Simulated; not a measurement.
**Ca4As2O: a trial structure relaxed**

Where does Ca4As2O go from the start given, K2PdBr4 type (P4/mmm, No. 123)?

Computed with an electronic-structure code (DFT PBE, scalar-relativistic, plane waves, PAW, unless a step's input says otherwise).

## (1) The system as given

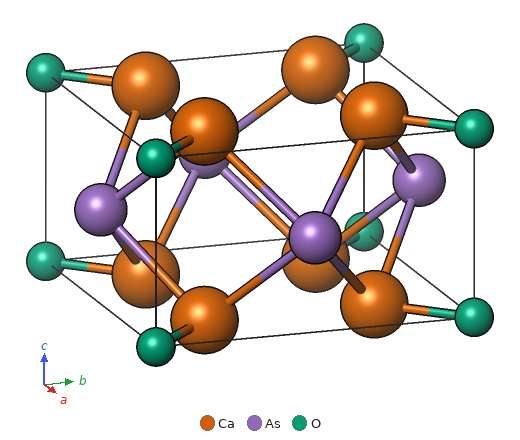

The starting structure, seen slightly off an axis (calcium orange, arsenic purple, oxygen teal). Atoms on the faces are drawn again on the opposite ones.

As a file:

```cif
data_structure
_symmetry_space_group_name_H-M 'P4/mmm'
_symmetry_Int_Tables_number 123
_cell_length_a 6.6457
_cell_length_b 6.6457
_cell_length_c 3.8651
_cell_angle_alpha 90.000
_cell_angle_beta 90.000
_cell_angle_gamma 90.000
_cell_volume 170.71
loop_
_atom_site_label
_atom_site_type_symbol
_atom_site_symmetry_multiplicity
_atom_site_Wyckoff_symbol
_atom_site_fract_x
_atom_site_fract_y
_atom_site_fract_z
_atom_site_occupancy
Ca1 Ca 4 j 0.23323 0.23323 0.00000 1
As1 As 2 e 0.50000 0.00000 0.50000 1
O1 O 1 a 0.00000 0.00000 0.00000 1
```

## (2) A first look at the start

Input file input.yaml:

```yaml
crystal:
  lattice:
    - [6.6457467191, 0.0, 0.0]
    - [0.0, 6.6457467191, 0.0]
    - [0.0, 0.0, 3.8650995563]
  atoms:
    - { symbol: Ca, position: [0.23323, 0.23323, 0.0] }
    - { symbol: Ca, position: [0.76677, 0.23323, 0.0] }
    - { symbol: Ca, position: [0.76677, 0.76677, 0.0] }
    - { symbol: Ca, position: [0.23323, 0.76677, 0.0] }
    - { symbol: As, position: [0.5, 0.0, 0.5] }
    - { symbol: As, position: [0.0, 0.5, 0.5] }
    - { symbol: O, position: [0.0, 0.0, 0.0] }
basis:
  ecutwfc: 420
kpoints:
  mp_grid: { grid: [4, 4, 6] }
hamiltonian:
  xc: pbe
scf:
  occupations: { method: gaussian, width: 0.1 }
  lower_state_search: "off"
output:
  forces: true
  stress: true
  eigenvalues: true
```

Command:

```sh
$ dft run input.yaml --threads 1 --pin off --max-ram 2560MiB --backend cpu --events-out ev --progress --plain --runs-dir out
```

The log of the run (excerpt; [...] marks lines left out):

```text
[...]
SCF converged after 8 iterations
Free energy (F): -17555.045921 eV
[...]
E sigma→0 (E₀):  -17555.042144 eV
Entropy (-TS):   -0.007554 eV (-1.079 meV/atom)
Fermi energy:    7.705230 eV
[...]
--- Forces (eV/Å), atoms counted from 1 ---
  atom   1  Ca    -0.12805022    -0.12805022     0.00000000
  atom   2  Ca     0.12805022    -0.12805022     0.00000000
  atom   3  Ca     0.12805022     0.12805022     0.00000000
  atom   4  Ca    -0.12805022     0.12805022     0.00000000
  atom   5  As     0.00000000     0.00000000     0.00000000
  atom   6  As     0.00000000    -0.00000000     0.00000000
  atom   7  O     -0.00000000    -0.00000000     0.00000000
[...]
--- Stress (GPa, compression-positive) ---
        3.819589       0.000000       0.000000
        0.000000       3.819589       0.000000
        0.000000       0.000000       0.871778
  P = ⅓ Tr σ = 2.8370 GPa (28.370 kbar)
--- Band table (eV; the first three rows and the last of 24) ---
[...]
```

Wall time 29 s (1 thread of Arm Neoverse N1, shared host); peak memory 0.46 GiB.

The probe gives pressure 2.8 GPa, largest force 0.18 eV/Å, gap on this mesh none (metal). The gap decides the next run's mesh: 6×6×10 points.

(Part 1 of 3 ends here.)
